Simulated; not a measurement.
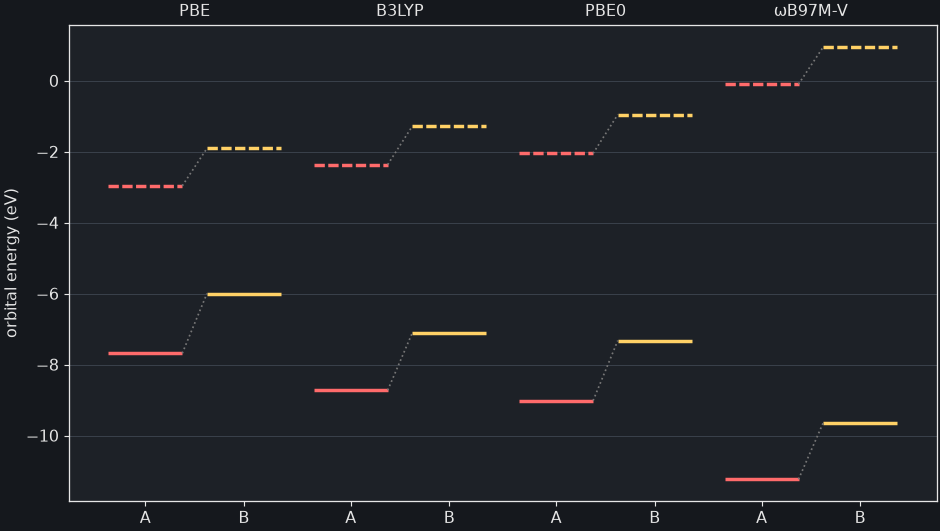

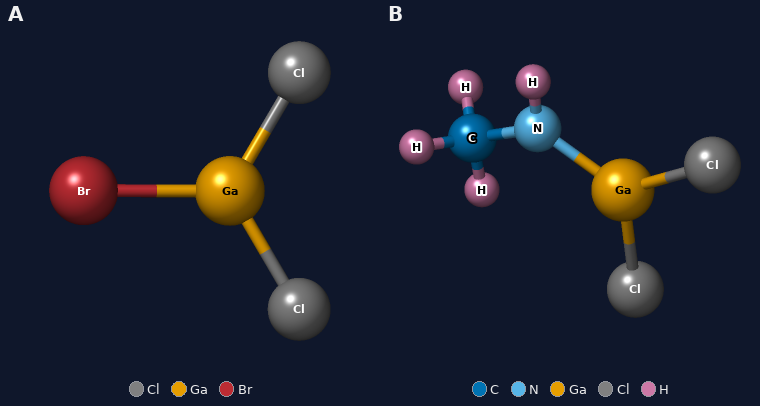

One change: A, GaBrCl₂ (SMILES [Cl][Ga]([Cl])[Br]), becomes B, CH₄Cl₂GaN (SMILES C[NH][Ga]([Cl])[Cl]). Br on Ga is replaced by CH₄N (bound through N). HOMO (solid) and LUMO (dashed) computed in def2-TZVPP at PBE0-D4/def2-TZVP geometries, both minima by their frequencies, gas phase. Empty levels above zero depend strongly on the basis.

What does the change do to HOMO and LUMO?

PBE: the HOMO rises by 1.68 eV, the LUMO rises by 1.06 eV, and the separation goes from 4.72 to 4.09 eV. B3LYP: the HOMO rises by 1.62 eV, the LUMO rises by 1.08 eV, and the separation goes from 6.36 to 5.83 eV. PBE0: the HOMO rises by 1.69 eV, the LUMO rises by 1.09 eV, and the separation goes from 6.97 to 6.37 eV. ωB97M-V: the HOMO rises by 1.59 eV, the LUMO rises by 1.05 eV, and the separation goes from 11.14 to 10.59 eV.

Do the functionals agree on the effect?

They agree on the direction for both levels; the HOMO shift lies between 1.59 and 1.69 eV and the LUMO shift between 1.05 and 1.09 eV, while the separations themselves differ by up to 6.5 eV between functionals.

Note: one conformer of each flexible molecule.
